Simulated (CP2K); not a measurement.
**PM6 run of SiH2OF2 (SMILES O[SiH](F)F)**

Aim: the vertical ionisation energy of SiH2OF2 at PM6, from 2 runs. 

The calculation is run with CP2K 2026.2.

6 further runs of the same task are left out: 1 that didn't finish, 5 set aside as unsound or not needed. Runs told in other sessions of the task aren't counted.

### 1 Starting point

SiH2OF2 has 6 atoms, charge 0, and is taken as a singlet. As SMILES, `O[SiH](F)F`. The coordinates come from a PBE0-D4/def2-TZVP relaxation. This is one conformer, not always the lowest.

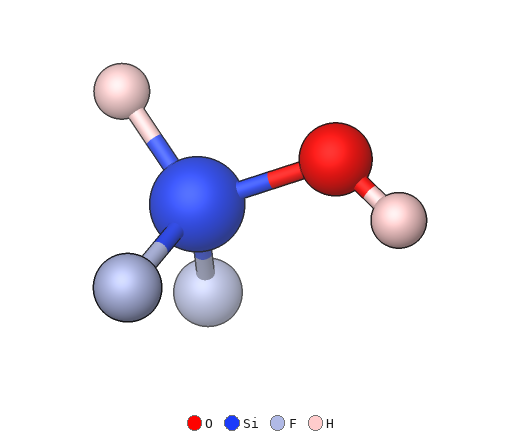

Viewed from a chosen angle; oxygen red, silicon blue, fluorine light blue, hydrogen pink.

### 2 A single-point energy at PM6

Contents of gas.inp:

```
&GLOBAL
    PROJECT_NAME gas
    RUN_TYPE ENERGY
    PRINT_LEVEL MEDIUM
&END

&FORCE_EVAL
    METHOD QUICKSTEP
    &DFT
        &QS
            METHOD PM6
            EPS_DEFAULT 1.0E-10
            &SE
                &COULOMB
                    CUTOFF [angstrom] 50
                    RC_RANGE [angstrom] 0
                &END
                &EXCHANGE
                    CUTOFF [angstrom] 50
                    RC_RANGE [angstrom] 0
                &END
            &END
        &END
        &POISSON
            PERIODIC NONE
            POISSON_SOLVER ANALYTIC
        &END
        &SCF
            SCF_GUESS ATOMIC
            EPS_SCF 1.0E-06
            MAX_SCF 30
            &OT
                MINIMIZER DIIS
                PRECONDITIONER FULL_SINGLE_INVERSE
            &END
            &OUTER_SCF
                EPS_SCF 1.0E-06
                MAX_SCF 8
            &END
        &END
        &PRINT
            &MOMENTS
                PERIODIC F
                REFERENCE COM
                MAX_MOMENT 1
            &END
            &MO_CUBES
                NLUMO 3
                NHOMO -1
                WRITE_CUBE F
            &END
            &HIRSHFELD OFF
            &END
        &END
    &END
    &SUBSYS
        &CELL
            ABC 12.3 12.6 12.8
            PERIODIC NONE
        &END
        &COORD
            O      6.358400     7.548950     5.795900
            Si     6.452100     6.174850     6.637500
            F      7.062500     5.005950     5.759900
            F      5.015200     5.671350     7.074400
            H      5.853300     7.594050     4.982800
            H      7.284800     6.407250     7.817200
        &END
    &END
&END
```

On the command line:

```console
OMP_NUM_THREADS=1 cp2k.psmp -i gas.inp > gas.out 2>&1
```

The log of the run:

```text
CP2K| version string:                                       CP2K version 2026.2
[...]
 GLOBAL| Method name                                                        CP2K
[...]
 GLOBAL| Run type                                                         ENERGY
[...]
                             - Atoms:                                          6
[...]
                             - Spherical basis functions:                     23
[...]
 Number of electrons:                                                         26
[...]
     1 OT DIIS     0.80E-01    0.0     0.34356108       -45.2612932908 -4.53E+01
[...]
     6 OT DIIS     0.80E-01    0.0     0.00000073       -49.2189474016 -4.03E-10
  *** SCF run converged in     6 steps ***
  Core-core repulsion energy [eV]:                           1434.10019275133618
  Core Hamiltonian energy [eV]:                             -2265.60132630072712
  Two-electron integral energy [eV]:                        -1015.62907442350854
  Electronic energy [eV]:                                   -2773.41586351248134
  Total energy [eV]:                                        -1339.31567076114516
  Atomic reference energy [eV]:                              1327.80453535438210
  Heat of formation [kcal/mol]:                              -265.45310967892766
[...]
 SE_DIPOLE| Moment [Debye]          0.31900921      -1.13327712       1.07747123
 SE_DIPOLE| Derivative [a.u.]       0.00000000       0.00000000       0.00000000
 *** WARNING in qs_scf_post_se.F:140 :: Printing of MO cube files not ***
 *** implemented for Semi-Empirical method.                           ***
 ENERGY| Total FORCE_EVAL ( QS ) energy [hartree]            -49.218947401620341
[...]
```

Wall time 0.75 s (1 thread of Arm Neoverse N1, shared host); peak memory 0.24 GiB.

### 3 The doublet cation, same level

Contents of job.inp:

```
&GLOBAL
  PROJECT job
  RUN_TYPE ENERGY
  PRINT_LEVEL MEDIUM
&END GLOBAL

&FORCE_EVAL
  METHOD Quickstep
  &DFT
    CHARGE 1
    MULTIPLICITY 2
    UKS T
    &QS
      METHOD PM6
      EPS_DEFAULT 1.0E-10
      &SE
        &COULOMB
          CUTOFF [angstrom] 50
          RC_RANGE [angstrom] 0
        &END COULOMB
        &EXCHANGE
          CUTOFF [angstrom] 50
          RC_RANGE [angstrom] 0
        &END EXCHANGE
      &END SE
    &END QS
    &POISSON
      PERIODIC NONE
      POISSON_SOLVER ANALYTIC
    &END POISSON
    &SCF
      SCF_GUESS ATOMIC
      EPS_SCF 1.0E-06
      MAX_SCF 40
      &OT ON
        MINIMIZER CG
        PRECONDITIONER FULL_SINGLE_INVERSE
        LINESEARCH 3PNT
      &END OT
      &OUTER_SCF
        EPS_SCF 1.0E-06
        MAX_SCF 10
      &END OUTER_SCF
    &END SCF
    &PRINT
      &MOMENTS
        PERIODIC F
        REFERENCE COM
        MAX_MOMENT 1
      &END MOMENTS
      &MO_CUBES
        NLUMO 3
        NHOMO -1
        WRITE_CUBE F
      &END MO_CUBES
      &HIRSHFELD OFF
      &END HIRSHFELD
    &END PRINT
  &END DFT
  &SUBSYS
    &CELL
      ABC [angstrom] 12.3 12.6 12.8
      PERIODIC NONE
    &END CELL
    &COORD
      O      6.358400     7.548950     5.795900
      Si     6.452100     6.174850     6.637500
      F      7.062500     5.005950     5.759900
      F      5.015200     5.671350     7.074400
      H      5.853300     7.594050     4.982800
      H      7.284800     6.407250     7.817200
    &END COORD
  &END SUBSYS
&END FORCE_EVAL
```

On the command line:

```console
OMP_NUM_THREADS=1 cp2k.psmp job.inp > job.out
```

The log of the run:

```text
CP2K| version string:                                       CP2K version 2026.2
[...]
 GLOBAL| Method name                                                        CP2K
[...]
 GLOBAL| Run type                                                         ENERGY
[...]
                             - Atoms:                                          6
[...]
                             - Spherical basis functions:                     23
[...]
 Number of electrons:                                                         13
[...]
     1 OT CG       0.64E-01    0.0     0.18923903       -44.6766706619 -4.47E+01
[...]
    15 OT CG       0.39E+00    0.0     0.00000060       -48.7779750453 -2.82E-10
  *** SCF run converged in    15 steps ***
  Core-core repulsion energy [eV]:                           1434.10019275133618
  Core Hamiltonian energy [eV]:                             -2230.50895035915255
  Two-electron integral energy [eV]:                        -1061.81489019265700
  Electronic energy [eV]:                                   -2761.41639545548105
  Total energy [eV]:                                        -1327.31620270414510
  Atomic reference energy [eV]:                              1327.80453535438210
  Heat of formation [kcal/mol]:                                11.26121933089272
[...]
 SE_DIPOLE| Moment [Debye]         -2.27135914      -2.11267394      -2.46171203
 SE_DIPOLE| Derivative [a.u.]       0.00000000       0.00000000       0.00000000
 *** WARNING in qs_scf_post_se.F:140 :: Printing of MO cube files not ***
 *** implemented for Semi-Empirical method.                           ***
 ENERGY| Total FORCE_EVAL ( QS ) energy [hartree]            -48.777975045335381
[...]
```

Wall time 2.2 s (1 thread of Arm Neoverse N1, shared host); peak memory 0.24 GiB.

### 4 Outcome

Level: PM6.

| quantity | value |
| --- | --- |
| singlet SiH2OF2: total energy | -49.21895 Eh |
| singlet SiH2OF2: dipole moment | 1.60 D |
| singlet SiH2OF2: heat of formation | -265.5 kcal/mol |
| doublet cation: total energy | -48.77798 Eh |
| doublet cation: heat of formation | 11.3 kcal/mol |
| vertical ionisation energy (to the doublet cation) | 11.999 eV |

The vertical ionisation energy comes to 12.00 eV (1158 kJ/mol).
